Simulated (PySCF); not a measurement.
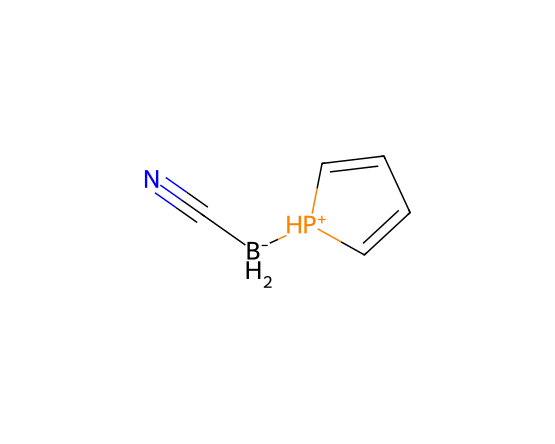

The geometry was computed by an optimisation with GFN2-xTB. No frequency run is at hand to confirm it as a minimum. Properties computed with PBE0/def2-SVPD, gas phase (PySCF 2.14.0). Excitations: vertical, linear response.

### Estimate the mean static polarisability.

95.1 bohr³.

### Give the dipole moment at this level.

6.57 D.

### Give the brightest of the 8 lowest singlets at this level.

6.24 eV.

### Give the lowest vertical singlet excitation at this level.

4.48 eV.

The geometry is semi-empirical. Around B, P such bond lengths and angles can be off by a tenth of an ångström or more and by several degrees, and values that hang on the shape move with them.

Time and hardware: the TDDFT PBE0/def2-SVPD run behind this (15 atoms in its input) took 56 s of wall time on one thread (processor not recorded).
